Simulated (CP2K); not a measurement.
# PM6 run of [BPH5]− (SMILES [BH3-]P)

What is the vertical singlet–triplet gap of [BPH5]− at PM6? 

The results are computed with CP2K 2026.2.

1 further run of the same task is left out (set aside as unsound or not needed).

## 1. Starting point

[BPH5]−: 7 atoms, total charge -1, spin state singlet. As SMILES, `[BH3-]P`. The shape is that of a GFN2-xTB optimisation.

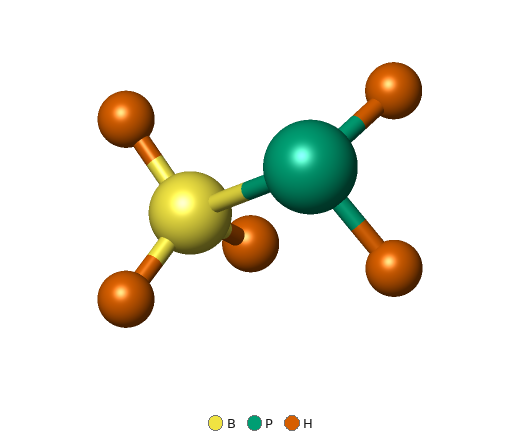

Viewed from a chosen angle; boron yellow, phosphorus teal, hydrogen orange.

## 2. Energy and gradient at PM6

The input, molecule.xyz:

```xyz
7

B     -0.506120    -0.519900    -0.363840
P      0.697480     0.300190     0.995330
H     -1.584360    -0.644230     0.174420
H     -0.027360    -1.601150    -0.627340
H     -0.557520     0.205550    -1.330350
H      0.219110     1.599520     0.971100
H      1.758760     0.660030     0.180690
```

The input, run.inp:

```
&GLOBAL
  PROJECT run
  RUN_TYPE ENERGY_FORCE
  PRINT_LEVEL MEDIUM
&END GLOBAL

&FORCE_EVAL
  METHOD QS
  &DFT
    CHARGE -1
    MULTIPLICITY 1
    &QS
      METHOD PM6
      EPS_DEFAULT 1.0E-10
      &SE
        &COULOMB
          CUTOFF [angstrom] 50
          RC_RANGE [angstrom] 0
        &END COULOMB
        &EXCHANGE
          CUTOFF [angstrom] 50
          RC_RANGE [angstrom] 0
        &END EXCHANGE
      &END SE
    &END QS
    &POISSON
      PERIODIC NONE
      POISSON_SOLVER ANALYTIC
    &END POISSON
    &SCF
      SCF_GUESS ATOMIC
      EPS_SCF 1.0E-06
      MAX_SCF 150
      ADDED_MOS 4
      &DIAGONALIZATION
        ALGORITHM STANDARD
      &END DIAGONALIZATION
      &MIXING
        METHOD DIRECT_P_MIXING
        ALPHA 0.4
      &END MIXING
    &END SCF
    &PRINT
      &MOMENTS
        PERIODIC F
        REFERENCE COM
        MAX_MOMENT 1
      &END MOMENTS
      &MO ON
        ENERGIES T
        OCCUPATION_NUMBERS T
        NDIGITS 6
        &EACH
          QS_SCF 0
        &END EACH
        ADD_LAST NUMERIC
      &END MO
      &HIRSHFELD OFF
      &END HIRSHFELD
    &END PRINT
  &END DFT
  &SUBSYS
    &CELL
      ABC [angstrom] 13.3 13.2 12.3
      PERIODIC NONE
    &END CELL
    &TOPOLOGY
      COORD_FILE_NAME molecule.xyz
      COORD_FILE_FORMAT XYZ
      &CENTER_COORDINATES
      &END CENTER_COORDINATES
    &END TOPOLOGY
  &END SUBSYS
  &PRINT
    &FORCES ON
    &END FORCES
  &END PRINT
&END FORCE_EVAL
```

Run with:

```console
$ OMP_NUM_THREADS=1 cp2k.psmp run.inp > run.out
```

What it wrote:

```text
CP2K| version string:                                       CP2K version 2026.2
[...]
 GLOBAL| Method name                                                        CP2K
[...]
 GLOBAL| Run type                                                   ENERGY_FORCE
[...]
                             - Atoms:                                          7
[...]
                             - Spherical basis functions:                     18
[...]
 Number of electrons:                                                         14
[...]
     1 P_Mix/Diag. 0.40E+00    0.0     0.78288362        -5.0401364956 -5.04E+00
[...]
    18 DIIS/Diag.  0.20E-06    0.0     0.00000050        -9.7907016113 -9.33E-12
  *** SCF run converged in    18 steps ***
  Core-core repulsion energy [eV]:                            410.52010491589948
  Core Hamiltonian energy [eV]:                              -420.68574605769197
  Two-electron integral energy [eV]:                         -512.50579725571993
  Electronic energy [eV]:                                    -676.93864468555194
  Total energy [eV]:                                         -266.41853976965240
  Atomic reference energy [eV]:                               265.89772247715263
  Heat of formation [kcal/mol]:                               -12.01033303694775
[...]
 SE_DIPOLE| Moment [Debye]         -2.80089181      -2.97094148      -1.90130778
 SE_DIPOLE| Derivative [a.u.]       0.00000000       0.00000000       0.00000000
 ENERGY| Total FORCE_EVAL ( QS ) energy [hartree]             -9.790701611284268
 FORCES| Atomic forces [hartree/bohr]
 FORCES|   Atom     x               y               z               |f|
 FORCES|      1 -2.11651634E-02 -1.84527380E-02 -1.94201946E-02   3.41410550E-02
 FORCES|      2  3.55771677E-03 -2.48905751E-02  3.59158160E-02   4.38422618E-02
 FORCES|      3  7.64449779E-03 -5.27119435E-04 -8.27645320E-03   1.12790017E-02
 FORCES|      4 -7.25911511E-03  8.59857867E-03 -6.21424922E-04   1.12701587E-02
 FORCES|      5 -1.43484874E-03 -8.05879104E-03  6.87444020E-03   1.06892858E-02
 FORCES|      6 -2.23361127E-02  4.12270021E-02  9.07299923E-03   4.77586322E-02
 FORCES|      7  4.09930254E-02  2.10364280E-03 -2.35451828E-02   4.73204932E-02
 FORCES| Sum     1.87350135E-16  1.38777878E-17  6.93889390E-17
 FORCES| Total atomic force                                       2.00268547E-16
[...]
```

Wall time 0.46 s (1 thread of Arm Neoverse N1, shared host); peak memory 0.14 GiB.

## 3. The triplet

molecule.xyz is that of step 2.

The input, mol.inp:

```
&GLOBAL
  PROJECT_NAME mol
  RUN_TYPE ENERGY_FORCE
  PRINT_LEVEL MEDIUM
&END GLOBAL

&FORCE_EVAL
  METHOD QUICKSTEP
  &DFT
    CHARGE -1
    MULTIPLICITY 3
    UNRESTRICTED_KOHN_SHAM T
    ! Quickstep
    &QS
      METHOD PM6
      EPS_DEFAULT 1.0E-10
      &SE
        &COULOMB
          CUTOFF [angstrom] 50
          RC_RANGE [angstrom] 0
        &END COULOMB
        &EXCHANGE
          CUTOFF [angstrom] 50
          RC_RANGE [angstrom] 0
        &END EXCHANGE
      &END SE
    &END QS
    &POISSON
      PERIODIC NONE
      POISSON_SOLVER ANALYTIC
    &END POISSON
    ! SCF settings
    &SCF
      SCF_GUESS ATOMIC
      EPS_SCF 1.0E-06
      MAX_SCF 30
      &OT ON
        MINIMIZER DIIS
        PRECONDITIONER FULL_ALL
      &END OT
      &OUTER_SCF
        EPS_SCF 1.0E-06
        MAX_SCF 10
      &END OUTER_SCF
    &END SCF
    ! extra output
    &PRINT
      &MOMENTS
        PERIODIC F
        REFERENCE COM
        MAX_MOMENT 1
      &END MOMENTS
      &MO_CUBES
        NLUMO 5
        NHOMO -1
        WRITE_CUBE F
      &END MO_CUBES
      &HIRSHFELD OFF
      &END HIRSHFELD
    &END PRINT
  &END DFT
  ! structure
  &SUBSYS
    ! box in angstrom
    &CELL
      ABC [angstrom] 13.3 13.2 12.3
      PERIODIC NONE
    &END CELL
    &TOPOLOGY
      COORD_FILE_NAME molecule.xyz
      COORD_FILE_FORMAT XYZ
      &CENTER_COORDINATES
      &END CENTER_COORDINATES
    &END TOPOLOGY
  &END SUBSYS
  ! extra output
  &PRINT
    &FORCES ON
    &END FORCES
  &END PRINT
&END FORCE_EVAL
```

Run with:

```console
$ OMP_NUM_THREADS=1 cp2k.psmp mol.inp > mol.out
```

What it wrote:

```text
CP2K| version string:                                       CP2K version 2026.2
[...]
 GLOBAL| Method name                                                        CP2K
[...]
 GLOBAL| Run type                                                   ENERGY_FORCE
[...]
                             - Atoms:                                          7
[...]
                             - Spherical basis functions:                     18
[...]
 Number of electrons:                                                          8
[...]
     1 OT DIIS     0.15E+00    0.0     0.15594266        -6.7813333431 -6.78E+00
[...]
    24 OT DIIS     0.15E+00    0.0     0.00000029        -9.5994992181 -2.00E-10
  *** SCF run converged in    24 steps ***
  Core-core repulsion energy [eV]:                            410.52010491589948
  Core Hamiltonian energy [eV]:                              -412.53695200370129
  Two-electron integral energy [eV]:                         -518.39762193143167
  Electronic energy [eV]:                                    -671.73576296941712
  Total energy [eV]:                                         -261.21565805351759
  Atomic reference energy [eV]:                               265.89772247715263
  Heat of formation [kcal/mol]:                               107.97097914778895
[...]
 SE_DIPOLE| Moment [Debye]         -4.46601743      -3.84934164      -4.09116366
 SE_DIPOLE| Derivative [a.u.]       0.00000000       0.00000000       0.00000000
 *** WARNING in qs_scf_post_se.F:140 :: Printing of MO cube files not ***
 *** implemented for Semi-Empirical method.                           ***
 ENERGY| Total FORCE_EVAL ( QS ) energy [hartree]             -9.599499218070711
 FORCES| Atomic forces [hartree/bohr]
 FORCES|   Atom     x               y               z               |f|
 FORCES|      1 -5.73214104E-02 -5.84631269E-02 -4.15491142E-02   9.18150870E-02
 FORCES|      2  2.94088785E-02  1.32724355E-02  4.01647386E-02   5.15193741E-02
 FORCES|      3  7.60091664E-03 -1.81488118E-03 -1.12636464E-02   1.37090283E-02
 FORCES|      4 -1.00654606E-02  9.04105439E-03 -2.15651344E-03   1.37005369E-02
 FORCES|      5  6.53929131E-03  4.10881265E-04  1.22354819E-02   1.38794154E-02
 FORCES|      6 -2.16611828E-02  3.94353133E-02  1.84394479E-02   4.86247264E-02
 FORCES|      7  4.54989674E-02 -1.88167644E-03 -1.58703943E-02   4.82241242E-02
 FORCES| Sum    -8.32667268E-17  4.16333634E-17 -4.09394740E-16
 FORCES| Total atomic force                                       4.19846089E-16
[...]
```

Run time: 1.7 s. Hardware: 1 thread of Arm Neoverse N1, shared host; peak memory 0.14 GiB.

## 4. Summary of results

At PM6:

| quantity | value |
| --- | --- |
| singlet: total energy | -9.79070 Eh |
| singlet: HOMO energy | -3.88 eV |
| singlet: LUMO energy | 8.14 eV |
| singlet: HOMO–LUMO gap | 12.03 eV |
| singlet: heat of formation at this unrelaxed shape | -12.0 kcal/mol |
| singlet: largest force on an atom | 2.456 eV/Å |
| triplet: total energy | -9.59950 Eh |
| triplet: heat of formation at this unrelaxed shape | 108.0 kcal/mol |
| triplet: largest force on an atom | 4.721 eV/Å |
| vertical energy of the triplet above the singlet | 5.203 eV |

What this shows: At this shape the triplet lies 5.20 eV (502 kJ/mol) above the singlet. For an anion a state so high probably lies above electron detachment. The largest force (singlet) is 2.46 eV/Å: the shape isn't a stationary point for this species at this level.
